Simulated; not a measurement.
# 58SiO₂–42ZnO (mol %) glass: how the network is joined

A 58SiO₂–42ZnO (mol %) glass at 3.19 g/cm³. 67 atoms were held at 4000 K as a melt, then quenched to 300 K at 500 K/ps, with the pair potential of Pedone and co-workers (2006). After that cell and atoms were relaxed with PBE.

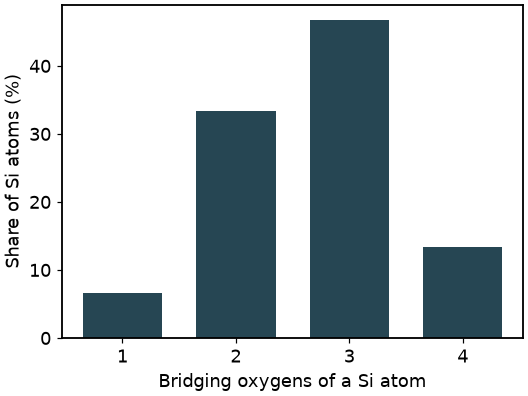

All 15 Si atoms have four oxygen neighbours. Bonds to Zn aren't counted here. An oxygen bridges where it is bound to two or more Si atoms: 20 of the 41 oxygens do, 20 hang on one such atom and 1 on none. On average a Si atom has 2.67 bridging oxygens. Neighbouring units (each a Si atom with its oxygens) share one corner each, never an edge.

Unless a measurement is named, the values are calculated.

Cost of the run (cell relaxation, PBE, Zn11Si15O41, 67 atoms, k-mesh 1×1×1, cutoff 420 eV): 2.9 min of wall time on 4 threads of Arm Neoverse V1, shared host.
